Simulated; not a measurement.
**singlet SiH−: levels of theory compared**

We compute a comparison of 6 runs (B3LYP/3-21G, BHLYP/3-21G, revPBE/3-21G, CAM-B3LYP/6-311G**, HSE06/6-311G**, wB97X/6-311G**) of singlet SiH−. 

The calculation is run with an electronic-structure code.

## Step 1: The system as given

SiH−: 2 atoms, total charge -1, spin state singlet. SMILES of the parent species: `[SiH]`. Geometry: relaxed at GFN2-xTB. That shape belongs to the parent species and isn't relaxed for this state.

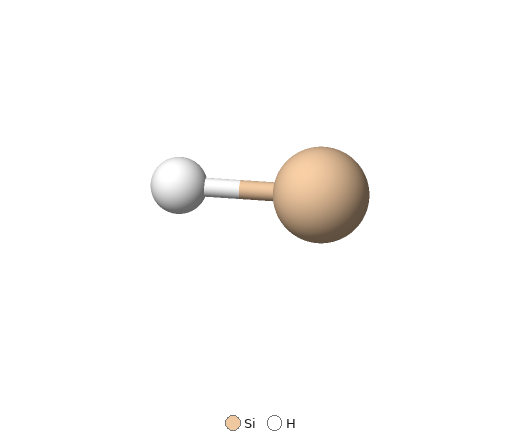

The structure, seen from a chosen angle (silicon light orange, hydrogen white).

## Step 2: A single-point energy at B3LYP/3-21G (run 1)

The input, job.yaml:

```yaml
crystal:
  periodic: [false, false, false]
  atoms:
    - {symbol: Si, position_ang: [0.000000, 0.000000, 0.000000]}
    - {symbol: H, position_ang: [0.000000, 0.000000, 1.516560]}
basis:
  gaussian: {orbitals: 3-21G.json}
total_charge: -1
hamiltonian: {xc: {name: B3LYP}}
accuracy: high
```

The basis set 3-21G is read from a file made from the Basis Set Exchange's data (not shown).

On the command line:

```sh
$ dft run job.yaml --threads 1 --pin off --max-ram 2610MiB --events-out events.jsonl --progress --plain --runs-dir runs
```

Standard output:

```text
Warning: RAYON_NUM_THREADS=1 ignored (pool sized by the plan → 1); use --threads N
Functional definition: B3LYP
  name "B3LYP"
  parameter a0 = 0.2
  parameter ax = 0.72
  parameter ac = 0.81
  exchange = (1 - a0 - ax)*slater_x + ax*b88_x + a0*exact_x
  correlation = (1 - ac)*vwn_rpa_c + ac*lyp_c
284 factors; integrals over basis functions are off by at most 2.9e-9 eV
mean field evaluation 1: about -7849.3404 eV, gradient 5.5e0 eV
mean field evaluation 2: about -7849.4332 eV, gradient 2.8e0 eV
mean field evaluation 4: about -7849.4625 eV, gradient 2.2e-1 eV
mean field evaluation 8: about -7849.4595 eV, gradient 1.4e-4 eV
mean field evaluation 16: about -7849.4542 eV, gradient 1.3e0 eV
mean field -7849.45945216 eV, -288.4623143122 hartree, gradient 3.4e-8 eV, S^2 0.000000; 1 other end points of the search recorded, 0 dependent functions left out
reference -7849.45947682 eV, -288.4623152185 hartree; 8, 8 occupied and 7, 7 virtual orbitals, 284 factors
Total energy: -7849.45947682 eV, -288.4623152185 hartree
```

Wall time 0.5 s (1 thread of Arm Neoverse V2, shared host).

## Step 3: The energy at BHLYP/3-21G (run 2)

The input, input.yaml:

```yaml
crystal:
  periodic: [false, false, false]
  atoms:
    - {symbol: Si, position_ang: [0.000000, 0.000000, 0.000000]}
    - {symbol: H, position_ang: [0.000000, 0.000000, 1.516560]}
basis:
  gaussian:
    orbitals: 3-21G.json
total_charge: -1
magnetization:
  spin_polarized: false
  initial_magnetization: 0
hamiltonian:
  xc: {name: BHLYP}
accuracy: high
```

The basis set 3-21G is read from a file made from the Basis Set Exchange's data (not shown).

On the command line:

```sh
$ dft run input.yaml --threads 1 --pin off --max-ram 2610MiB --events-out events.jsonl --progress --plain --runs-dir runs
```

Standard output:

```text
Warning: RAYON_NUM_THREADS=1 ignored (pool sized by the plan → 1); use --threads N
Functional definition: BHLYP
  name "BHLYP"
  parameter a = 0.5
  exchange = (1 - a)*b88_x + a*exact_x
  correlation = lyp_c
284 factors; integrals over basis functions are off by at most 2.9e-9 eV
mean field evaluation 1: about -7848.7747 eV, gradient 5.6e0 eV
mean field evaluation 2: about -7848.9221 eV, gradient 1.8e0 eV
mean field evaluation 4: about -7848.9333 eV, gradient 2.2e-1 eV
mean field evaluation 8: about -7848.9316 eV, gradient 4.7e-4 eV
mean field evaluation 16: about -7848.9316 eV, gradient 8.7e-9 eV
mean field -7848.93158384 eV, -288.4429155093 hartree, gradient 8.7e-9 eV, S^2 0.000000; 0 other end points of the search recorded, 0 dependent functions left out
reference -7848.93160075 eV, -288.4429161305 hartree; 8, 8 occupied and 7, 7 virtual orbitals, 284 factors
Total energy: -7848.93160075 eV, -288.4429161305 hartree
```

Wall time 0.36 s (1 thread of Arm Neoverse V2, shared host).

Runs 3 to 5 aren't shown in full; the table further down has their settings and results.

## Step 4: The energy at wB97X/6-311G(d,p) (run 6)

job.yaml, as its differences from that of step 2:

```diff
@@ -6,5 +6,7 @@
 basis:
-  gaussian: {orbitals: 3-21G.json}
+  gaussian:
+    orbitals: 6-311G_st__st_-spherical.json
+accuracy: high
 total_charge: -1
-hamiltonian: {xc: {name: B3LYP}}
-accuracy: high
+hamiltonian:
+  xc: {name: wB97X}
```

The basis set 6-311G** is read from a file made from the Basis Set Exchange's data (not shown).

On the command line:

```sh
$ dft run job.yaml --threads 1 --pin off --max-ram 2610MiB --events-out events.jsonl --progress --plain --runs-dir runs
```

Standard output (excerpt; [...] marks lines left out):

```text
Warning: RAYON_NUM_THREADS=1 ignored (pool sized by the plan → 1); use --threads N
Functional definition: wB97X
  name "wB97X"
[...]
      + exact_x_lr(omega)
[...]
      + integral(e_c_pw_opposite_spin*poly(b97_u_opposite, 1, cos1, cos2, cos3, cos4))
456 factors; integrals over basis functions are off by at most 4.1e-9 eV
139 factors; integrals over basis functions are off by at most 2.2e-9 eV
[...]
mean field -7890.79889872 eV, -289.9815109522 hartree, gradient 1.6e-8 eV, S^2 0.000000; 0 other end points of the search recorded, 0 dependent functions left out
reference -7890.79889694 eV, -289.9815108871 hartree; 8, 8 occupied and 24, 24 virtual orbitals, 456 factors
Total energy: -7890.79889694 eV, -289.9815108871 hartree
```

Run time: 2.3 s. Hardware: 1 thread of Arm Neoverse V2, shared host; peak memory 0.15 GiB.

## Step 5: The series

```tsv
run	level	energy (Eh)	wall time
1	B3LYP/3-21G	-288.462315	0.5 s
2	BHLYP/3-21G	-288.442916	0.36 s
3	revPBE/3-21G	-288.377975	0.58 s
4	CAM-B3LYP/6-311G**	-289.996222	0.72 s
5	HSE06/6-311G**	-289.858457	1.1 s
6	wB97X/6-311G**	-289.981511	2.3 s
```

## Step 6: What came out

| quantity | value |
| --- | --- |
| run 6: total energy | -289.98151 Eh |

In words: Totals of different functionals can't be ranked against each other. All runs together took 5.6 s, the longest 2.3 s.
